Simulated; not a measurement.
# B2PLYP/STO-3G run of NClO (SMILES O=NCl)

What is the vertical ionisation energy of NClO at B2PLYP/STO-3G? 

Program for the calculation: unnamed code.

51 further runs of the same task are left out: 3 that didn't finish, 48 set aside as unsound or not needed.

## 1. The structure to begin with

NClO has 3 atoms, charge 0, and is taken as a singlet. As SMILES, `O=NCl`. The coordinates come from a GFN2-xTB relaxation.

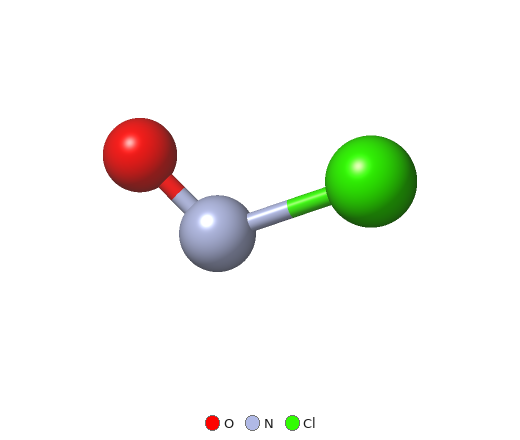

The structure, seen from a chosen angle (oxygen red, nitrogen light blue, chlorine green).

## 2. A single-point energy at B2PLYP/STO-3G

Contents of in.yaml:

```yaml
crystal:
  periodic: [false, false, false]
  atoms:
    - {symbol: O, position_ang: [0.995450, -0.326040, 0.512650]}
    - {symbol: "N", position_ang: [0.005860, -0.551390, -0.056070]}
    - {symbol: Cl, position_ang: [-1.001310, 0.877440, -0.456580]}
basis:
  gaussian:
    orbitals: STO-3G
hamiltonian:
  xc: {name: B2PLYP}
correlation:
  frozen_orbitals: {Cl: 5, "N": 1, O: 1}
accuracy: high
```

Run with:

```console
$ dft run in.yaml --threads 1 --pin off --max-ram 2610MiB --events-out events.jsonl --progress --plain --runs-dir runs
```

Output:

```text
Warning: RAYON_NUM_THREADS=1 ignored (pool sized by the plan → 1); use --threads N
Functional definition: B2PLYP
  name "B2PLYP"
  parameter a = 0.53
  parameter c = 0.27
  exchange = (1 - a)*b88_x + a*exact_x
  correlation = (1 - c)*lyp_c + c*(mp2_os + mp2_ss)
328 factors; integrals over basis functions are off by at most 3.2e-8 eV
mean field evaluation 1: about -15860.1869 eV, gradient 2.1e1 eV
mean field evaluation 2: about -15860.2280 eV, gradient 2.1e1 eV
mean field evaluation 4: about -15862.3655 eV, gradient 1.0e0 eV
mean field evaluation 8: about -15862.3759 eV, gradient 7.4e-2 eV
mean field evaluation 16: about -15862.3760 eV, gradient 5.2e-7 eV
mean field -15862.37596191 eV, -582.9315646956 hartree, gradient 9.0e-8 eV, S^2 0.000000; 0 other end points of the search recorded, 0 dependent functions left out
7 core orbitals not correlated: weight in the atoms' cores, before any rotation towards them, 1.000 or more for the frozen orbitals, at most 0.000 for the correlated occupied ones
reference -15862.37597463 eV, -582.9315651632 hartree; 9, 9 occupied and 3, 3 virtual orbitals, 328 factors
second order -5.62125180 eV of doubles, -0.00000000 eV of singles
Total energy: -15863.89371262 eV, -582.9873410055 hartree
```

Run time: 1.1 s. Hardware: 1 thread of Arm Neoverse V1, shared host.

## 3. The doublet cation, same level

Contents of molecule.yaml:

```yaml
crystal:
  periodic: [false, false, false]
  atoms:
    - symbol: O
      position_ang: [0.995450, -0.326040, 0.512650]
    - symbol: N
      position_ang: [0.005860, -0.551390, -0.056070]
    - symbol: Cl
      position_ang: [-1.001310, 0.877440, -0.456580]
basis:
  gaussian: {orbitals: STO-3G}
total_charge: 1
magnetization: {spin_polarized: true, initial_magnetization: 1}
hamiltonian: {xc: {name: B2PLYP}}
correlation: {frozen_orbitals: {Cl: 5, "N": 1, O: 1}}
accuracy: high
```

Run with:

```console
$ dft run molecule.yaml --threads 1 --pin off --max-ram 2610MiB --events-out events.jsonl --progress --plain --runs-dir runs
```

Output, shortened:

```text
Warning: RAYON_NUM_THREADS=1 ignored (pool sized by the plan → 1); use --threads N
Functional definition: B2PLYP
  name "B2PLYP"
[...]
328 factors; integrals over basis functions are off by at most 3.2e-8 eV
[...]
mean field -15852.74843177 eV, -582.5777594886 hartree, gradient 9.4e-8 eV, S^2 0.783841; 6 other end points of the search recorded, 0 dependent functions left out
7 core orbitals not correlated: weight in the atoms' cores, before any rotation towards them, 1.000 or more for the frozen orbitals, at most 0.000 for the correlated occupied ones
reference -15852.74844447 eV, -582.5777599553 hartree; 9, 8 occupied and 3, 4 virtual orbitals, 328 factors
second order -6.58086947 eV of doubles, -0.00000000 eV of singles
Total energy: -15854.52527922 eV, -582.6430574282 hartree
```

Run time: 2.2 s. Hardware: 1 thread of Arm Neoverse V1, shared host; peak memory 0.12 GiB.

## 4. Outcome

At B2PLYP/STO-3G, 7 core orbitals frozen:

| quantity | value |
| --- | --- |
| singlet NClO: total energy | -582.98734 Eh |
| doublet cation: total energy | -582.64306 Eh |
| doublet cation: ⟨S²⟩ | 0.784 |
| vertical ionisation energy (to the doublet cation) | 9.368 eV |

What this shows: The vertical ionisation energy comes to 9.37 eV (216 kcal/mol). In a minimal basis such a difference can be off by several eV, whatever the method.
